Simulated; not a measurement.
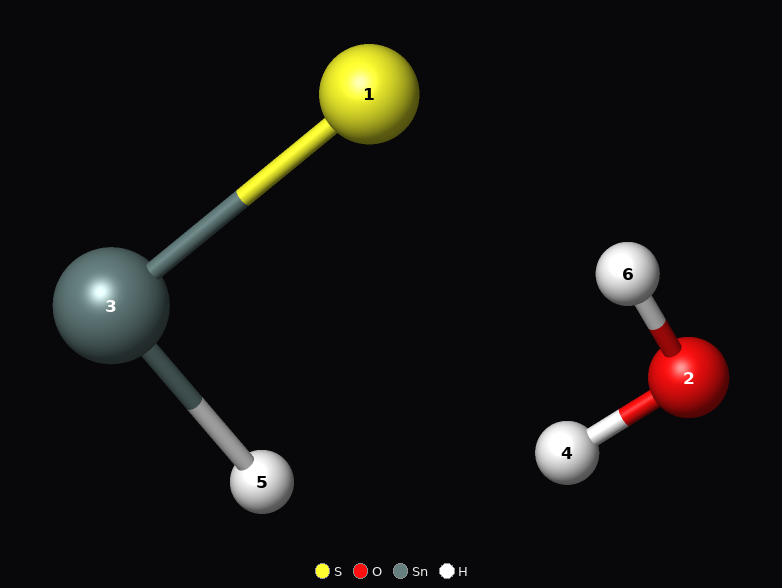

Numbered structure. Charge −1, singlet. The geometry was computed by an optimisation with PBE0-D4/def2-TZVPD. No frequency run is at hand to confirm it as a minimum.

Which atoms are bonded, and how long are the bonds?

```json
{"bond": "S1–Sn3", "length (Å)": "2.315"}
{"bond": "O2–H4", "length (Å)": "0.966"}
{"bond": "O2–H6", "length (Å)": "0.979"}
{"bond": "Sn3–H5", "length (Å)": "1.840"}
```

Time and hardware: the PBE0-D4/def2-TZVPD run behind this (6 atoms in its input) took 41 s (wall time) on 2 threads of Arm Neoverse V1. The host was shared, and the program was a development build.
